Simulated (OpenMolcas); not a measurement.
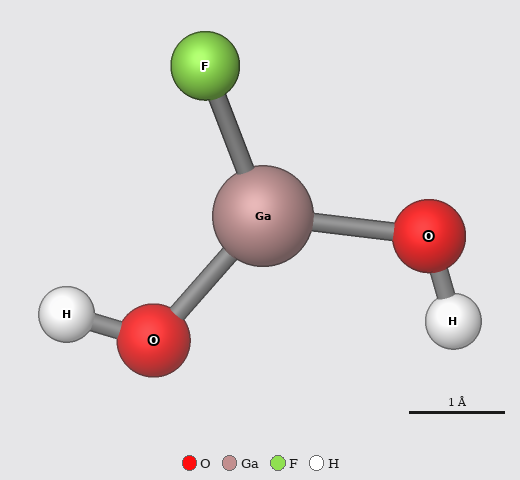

**Figure 1.** The structure as given in the input (ball-and-stick view, seen at a tilt). Sticks mark near contacts. Bond lengths as drawn: F–Ga 1.74 Å, Ga–O 1.76 to 1.77 Å and H–O 0.96 Å.

Run report: GaH$_{2}$O$_{2}$F, energy and gradient calculation

GaH$_{2}$O$_{2}$F, SMILES [OH][Ga]([OH])[F], computed with CASSCF/ANO-RCC-VDZP, DKH2 (OpenMolcas 26.06).

The geometry comes from this level: PBE0-D4/def2-TZVP.

Input file
```
* FGaH2O2 CASSCF
&GATEWAY
Coord
geom.xyz
Basis
ANO-RCC-VDZP
Group
NoSym
RICD
&SEWARD
&RASSCF
FileOrb
$CurrDir/step2.RasOrb
Spin
1
Nactel
10 0 0
Inactive
24
Ras2
10
OrbListing
Nothing
OrbAppear
Compact
&ALASKA
```

File geom.xyz
```
6

O     -0.297200     1.351000    -0.574800
Ga    -0.068200    -0.342400    -0.117600
O      0.794400    -0.842300     1.335300
F     -0.722600    -1.588800    -1.144800
H     -0.788800     1.459000    -1.392800
H      1.124200    -0.100400     1.848500
```

Machine: 1 thread of AMD EPYC (Zen 3), 192 GiB of memory available, shared host.

Command:
```bash
export MOLCAS_MEM=1860
pymolcas step13.inp > step13.log
```

Output
```
--- Start Module: gateway ---

                                              &GATEWAY

                       available to each process: 1.9 GB of memory, 1 thread

++    Symmetry information:
      ---------------------

                    Character Table for C1

                             E
                    a        1  x, y, xy, Rz, z, xz, Ry, yz, Rx, I
--

++    Basis set information:
      ----------------------

      Basis set label: O.ANO-RCC...3S2P1D.

      Electronic valence basis set:
      ------------------
      Associated Effective Charge   8.000000 au
      Associated Actual Charge      8.000000 au
      Nuclear Model: Point charge

      Shell  nPrim  nBasis  Cartesian Spherical Contaminant
         s      14       3        X
         p       9       2        X
         d       4       1                 X

      Basis set label: GA.ANO-RCC...5S4P2D.

      Electronic valence basis set:
      ------------------
      Associated Effective Charge  31.000000 au
      Associated Actual Charge     31.000000 au
      Nuclear Model: Point charge

      Shell  nPrim  nBasis  Cartesian Spherical Contaminant
         s      20       5        X
         p      17       4        X
         d      11       2                 X

      Basis set label: O.ANO-RCC...3S2P1D.

      Electronic valence basis set:
      ------------------
      Associated Effective Charge   8.000000 au
      Associated Actual Charge      8.000000 au
      Nuclear Model: Point charge

      Shell  nPrim  nBasis  Cartesian Spherical Contaminant
         s      14       3        X
         p       9       2        X
         d       4       1                 X

      Basis set label: F.ANO-RCC...3S2P1D.

      Electronic valence basis set:
      ------------------
      Associated Effective Charge   9.000000 au
      Associated Actual Charge      9.000000 au
      Nuclear Model: Point charge

      Shell  nPrim  nBasis  Cartesian Spherical Contaminant
         s      14       3        X
         p       9       2        X
         d       4       1                 X

      Basis set label: H.ANO-RCC...2S1P.

      Electronic valence basis set:
      ------------------
      Associated Effective Charge   1.000000 au
      Associated Actual Charge      1.000000 au
      Nuclear Model: Point charge

      Shell  nPrim  nBasis  Cartesian Spherical Contaminant
         s       8       2        X
         p       4       1        X
--

++    Molecular structure info:
      -------------------------

                    ************************************************
                    **** Cartesian Coordinates / bohr, angstrom ****
                    ************************************************

     Center  Label                x              y              z                     x              y              z
        1      O1              -0.561627       2.553020      -1.086215             -0.297200       1.351000      -0.574800
        2      GA2             -0.128879      -0.647042      -0.222232             -0.068200      -0.342400      -0.117600
        3      O3               1.501198      -1.591716       2.523351              0.794400      -0.842300       1.335300
        4      F4              -1.365516      -3.002397      -2.163358             -0.722600      -1.588800      -1.144800
        5      H5              -1.490616       2.757110      -2.632011             -0.788800       1.459000      -1.392800
        6      H6               2.124430      -0.189729       3.493159              1.124200      -0.100400       1.848500

                    ***************************************
                    *    InterNuclear Distances / bohr    *
                    ***************************************

               1 O1            2 GA2           3 O3            4 F4            5 H5            6 H6
    1 O1       0.000000
    2 GA2      3.342774        0.000000
    3 O3       5.870524        3.329833        0.000000
    4 F4       5.715692        3.293165        5.672153        0.000000
    5 H5       1.814982        4.387438        7.378415        5.779897        0.000000
    6 H6       5.975636        4.369287        1.815080        7.217133        7.698709        0.000000

                    *******************************************
                    *    InterNuclear Distances / angstrom    *
                    *******************************************

               1 O1            2 GA2           3 O3            4 F4            5 H5            6 H6
    1 O1       0.000000
    2 GA2      1.768920        0.000000
    3 O3       3.106548        1.762072        0.000000
    4 F4       3.024614        1.742668        3.001574        0.000000
    5 H5       0.960447        2.321732        3.904489        3.058590        0.000000
    6 H6       3.162171        2.312127        0.960499        3.819143        4.073981        0.000000
--

            Nuclear Potential Energy            297.91437124 au

--- Stop Module: gateway /rc=_RC_ALL_IS_WELL_ ---
--- Module gateway spent 3 seconds ---

--- Start Module: seward ---

                                              &SEWARD

                       available to each process: 1.9 GB of memory, 1 thread

               SEWARD will generate:
                  Multipole Moment integrals up to order  2
                  Kinetic Energy integrals
                  Nuclear Attraction integrals (point charge)
                  One-Electron Hamiltonian integrals
                  Velocity integrals
                  Relativistic Douglas-Kroll-Hess integrals:
                    - Parametrization         : EXP
                    - DKH order of Hamiltonian: 2
                    - DKH order of Properties : 0
                         - multipole moment operators
                         - electric potential operators
                         - contact operators
                  Orbital angular momentum around ( -0.1571  -0.6863  -0.2671 )
                  Velocity quadrupole around ( -0.1571  -0.6863  -0.2671 )
                  Atomic mean-field integrals
                  RI decomposed two-electron repulsion integrals stored Cholesky style
                   - acCD auxiliary basis
                   - CD Threshold:   1.00E-04

                   Integrals are discarded if absolute value <: 1.00E-14
                   Integral cutoff threshold is set to       <: 1.00E-16

            Nuclear Potential Energy            297.91437124 au

      Basis set specifications :
      Symmetry species         a
      Basis functions           79

--- Stop Module: seward /rc=_RC_ALL_IS_WELL_ ---
--- Module seward spent 3 seconds ---

--- Start Module: rasscf ---

                                              &RASSCF

                       available to each process: 1.9 GB of memory, 1 thread

      Header of the ONEINT file:
      --------------------------

      OrdInt status: non-squared

      Cartesian coordinates in angstrom:
      -----------------------------------------------------
      No.  Label        X            Y            Z
      -----------------------------------------------------
       1   O1        -0.29720000   1.35100000  -0.57480000
       2   GA2       -0.06820000  -0.34240000  -0.11760000
       3   O3         0.79440000  -0.84230000   1.33530000
       4   F4        -0.72260000  -1.58880000  -1.14480000
       5   H5        -0.78880000   1.45900000  -1.39280000
       6   H6         1.12420000  -0.10040000   1.84850000
      -----------------------------------------------------
      Nuclear repulsion energy =  297.91437124

++    Wave function specifications:
      -----------------------------

      Number of closed shell electrons          48
      Number of electrons in active shells      10
      Max number of holes in RAS1 space          0
      Max nr of electrons in RAS3 space          0
      Number of inactive orbitals               24
      Number of active orbitals                 10
      Number of secondary orbitals              45
      Spin quantum number                      0.0
      State symmetry                             1
--

++    Orbital specifications:
      -----------------------

      Symmetry species                           1
                                                 a
      Frozen orbitals                            0
      Inactive orbitals                         24
      Active orbitals                           10
      RAS1 orbitals                              0
      RAS2 orbitals                             10
      RAS3 orbitals                              0
      Secondary orbitals                        45
      Deleted orbitals                           0
      Number of basis functions                 79
--

++    CI expansion specifications:
      ----------------------------

      Number of CSFs                         19404
      Number of spin combinations            31878
      Number of determinants                 63504
      Number of root(s) required                 1
      Root chosen for geometry opt.              1
      CI root used                               1

      highest root included in the CI            1
      max. size of the explicit Hamiltonian    200
--

++    Optimization specifications:
      ----------------------------

      RASSCF algorithm: LK RI/DF
      Maximum number of macro iterations       200
      Maximum number of SX iterations          100
      Threshold for RASSCF energy            1.000E-08
      Threshold for max MO rotation          1.000E-01
      Threshold for max BLB element          1.000E-04
      Level shift parameter                  5.000E-01
      Make Quasi-Newton update
--

      The MO-coefficients are taken from the file:
      step2.RasOrb
      Title: RASSCF average (pseudo-natural) orbitals

      Total molecular charge    0.00

      ************************************************************************************************************************
      *                                            Wave function control section                                             *
      ************************************************************************************************************************

                                         RASSCF iterations: Energy and convergence statistics
                                         ----------------------------------------------------

          iter iter root      energy       change     param      element    value   shift minimum  type update hh:mm:ss
 Nr of preliminary CI iterations:   5
      Total energies have been shifted. Add                -2000.00 au
        1   1    6    1  -192.99540662    0.00E+00   1.26E-04   29  38 1  5.77E-05   0.00   0.00    SX    NO    0:00:00
        2   1    5    1  -192.99540664   -2.54E-08*  4.77E-05   27  38 1  1.29E-05   0.00   0.00    SX    NO    0:00:00
        3   1    5    1  -192.99540665   -4.40E-09  -3.57E-05   17  72 1  7.57E-06   0.00   0.00    SX    NO    0:00:00
        4   6    5    1  -192.99541059   -3.94E-06*  1.10E-04   29  38 1 -4.20E-05   0.00   0.00    SX    NO    0:00:00
        5   1    5    1  -192.99541061   -1.59E-08*  6.63E-05   21  42 1 -2.04E-05   0.00   1.27    QN   YES    0:00:00
        6   3    5    1  -192.99541061   -6.21E-09   4.58E-05   14  55 1  8.54E-06   0.00   1.05    QN   YES    0:00:00
      Convergence after  6 iterations
        7   1    5    1  -192.99541061   -1.43E-09   4.58E-05   26  45 1 -5.05E-06   0.00   1.05    QN   YES    0:00:00

      ************************************************************************************************************************
                                                      Wave function printout:
                       occupation of active orbitals, and spin coupling of open shells (u,d: Spin up or down)
      ************************************************************************************************************************

      Note: transformation to natural orbitals
      has been made, which may change the order of the CSFs.

      printout of CI-coefficients larger than  0.05 for root  1
      energy=   -2192.995411
      conf/sym  1111111111     Coeff  Weight
             1  2222200000   0.96655 0.93422
            68  22u2d0u00d  -0.06324 0.00400
           111  2220200020  -0.06398 0.00409
           140  2u2d200ud0   0.07915 0.00627
           216  2022200020  -0.05095 0.00260
           237  0222220000  -0.07871 0.00620

      Natural orbitals and occupation numbers for root  1
      sym 1:   1.974665   1.975060   1.975598   1.966189   1.972238   0.025638   0.030687   0.020334   0.038964   0.020627

      ************************************************************************************************************************
      *                                                    Final results                                                     *
      ************************************************************************************************************************

++    Final optimization conditions:
      ------------------------------

      Average CI energy                           -2192.99541061
      RASSCF energy for state  1                  -2192.99541061
      Super-CI energy                                -0.00000000
      RASSCF energy change                            0.00000000
      Max change in MO coefficients               8.568E-05
      Max non-diagonal density matrix element     4.581E-05
      Maximum BLB matrix element                 -5.050E-06
      (orbital pair  26,  45 in symmetry   1)
      Norm of electronic gradient            2.535E-05
--

      Final state energy(ies):
      ------------------------

::    RASSCF root number  1 Total energy:  -2192.99541061
      Von Neumann Entropy (Root   1) =  0.51670

      Mulliken population analysis for root number:  1
      -----------------------------------------------

++    Molecular charges:
      ------------------

      Mulliken charges per centre
      ---------------------------

                O1      GA2     O3      F4      H5      H6
      Total    8.6940 29.1021  8.6733  9.7239  0.8899  0.9167

      N-E     -0.6940  1.8979 -0.6733 -0.7239  0.1101  0.0833

      Total electronic charge=   58.000000

      Total            charge=   -0.000000
--

      Expectation values of various properties for root number:  1
      -----------------------------------------------------------

++    Molecular properties:
      ---------------------

      Charge (e):
                      =   -0.0000
      Dipole Moment (debye):
      Origin of the operator (angstrom)=   -0.0831   -0.3632   -0.1413
                   X=  2.0014E-01               Y=  2.2916E+00               Z=  2.2905E-01           Total=  2.3117E+00
      Quadrupole Moment (debye*angstrom):
      Origin of the operator (angstrom)=   -0.0831   -0.3632   -0.1413
                  XX= -3.0984E+01              XY= -1.0742E+00              XZ= -7.1950E-01              YY= -4.0374E+01
                  YZ= -1.3204E+00              ZZ= -3.1656E+01
      In traceless form (debye*angstrom)
                  XX=  5.0312E+00              XY= -1.6113E+00              XZ= -1.0792E+00              YY= -9.0541E+00
                  YZ= -1.9806E+00              ZZ=  4.0229E+00
--

      LoProp population analysis for root number:  1
      -----------------------------------------------

++    LoProp analysis:
      ----------------

++    Static properties:
      ------------------

      LoProp Charges per center

                   O1       GA2      O3       F4       H5       H6
      Nuclear      8.0000  31.0000   8.0000   9.0000   1.0000   1.0000
      Electronic  -8.7365 -29.6536  -8.7088  -9.5849  -0.6494  -0.6668

      Total       -0.7365   1.3464  -0.7088  -0.5849   0.3506   0.3332
--

      Natural Bond Order analysis for root number:  1

++    Natural Bond Order analysis
      ---------------------------
      Based on LoProp computed density
      -------------------------------------------------------------------------------------
      Atom A       Atom B       Bond Order
      -------------------------------------------------------------------------------------
      NBO located      0.999 non-bonded electrons on atom O1
      NBO located      0.995 non-bonded electrons on atom GA2
      NBO located      0.995 non-bonded electrons on atom GA2
      NBO located      0.995 non-bonded electrons on atom GA2
      NBO located      0.996 non-bonded electrons on atom GA2
      NBO located      0.996 non-bonded electrons on atom GA2
      NBO located      0.998 non-bonded electrons on atom GA2
      NBO located      0.998 non-bonded electrons on atom GA2
      NBO located      1.000 non-bonded electrons on atom GA2
      NBO located      1.000 non-bonded electrons on atom GA2
      NBO located      1.000 non-bonded electrons on atom GA2
      NBO located      1.000 non-bonded electrons on atom GA2
      NBO located      1.000 non-bonded electrons on atom GA2
      NBO located      1.000 non-bonded electrons on atom GA2
      NBO located      0.999 non-bonded electrons on atom O3
      NBO located      1.000 non-bonded electrons on atom F4
      NBO located      1.016 non-bonded electrons on atom F4
      The remaining   13.221 electrons are to be considered as diffuse
--

--

      Average orbitals are written to the RASORB file
      Natural orbitals for root   1 are written to the RASORB.1 file
      Spin density orbitals for root   1 are written to the SPDORB.1 file

--- Stop Module: rasscf /rc=_RC_ALL_IS_WELL_ ---
--- Module rasscf spent 4 seconds ---

--- Start Module: alaska ---

                                              &ALASKA

                       available to each process: 1.9 GB of memory, 1 thread

                     Threshold for contributions to the gradient: 1.000E-07

                    ********************************************
                    * Symmetry Adapted Cartesian Displacements *
                    ********************************************

           Irreducible representation : a
           Basis function(s) of irrep: x, y, xy, Rz, z, xz, Ry, yz, Rx, I

 Basis Label        Type   Center Phase
   1   O1           x         1     1
   2   O1           y         1     1
   3   O1           z         1     1
   4   GA2          x         2     1
   5   GA2          y         2     1
   6   GA2          z         2     1
   7   O3           x         3     1
   8   O3           y         3     1
   9   O3           z         3     1
  10   F4           x         4     1
  11   F4           y         4     1
  12   F4           z         4     1
  13   H5           x         5     1
  14   H5           y         5     1
  15   H5           z         5     1
  16   H6           x         6     1
  17   H6           y         6     1
  18   H6           z         6     1

                     No automatic utilization of translational and rotational invariance of the energy is employed.

 RI-ERI gradients!

 **************************************************
 *              Molecular gradients               *
 **************************************************

  Irreducible representation: a
 ------------------------------------------------------------------------------------------
                              X                       Y                       Z
 ------------------------------------------------------------------------------------------
  O1                7.99415635245082E-03   -3.82271415709567E-03    1.33842760934018E-02
  GA2               3.27725393824529E-03    5.89291306426643E-03    5.15008998597111E-03
  O3                1.57532364737278E-03    1.31639448930283E-02    2.02118748531532E-03
  F4               -1.64310323798134E-03   -3.03173073046636E-03   -2.58027122208659E-03
  H5               -5.84119709570130E-03   -1.71930688882727E-03   -9.56333819292254E-03
  H6               -5.36243360441224E-03   -1.04831061808470E-02   -8.41194414964175E-03
 ------------------------------------------------------------------------------------------

--- Stop Module: alaska /rc=_RC_ALL_IS_WELL_ ---
--- Module alaska spent 7 seconds ---

.##################.
.# Happy landing! #.
.##################.

    Timing: Wall=18.37 User=16.54 System=1.76
```

Key numbers

```csv
quantity,value
outcome,converged
total energy,−2192.995411 hartree
CASSCF energy,−2192.995411 hartree
basis functions,79
largest force,0.825 eV/Å
wall time,19 s
peak memory,0.24 GiB
```
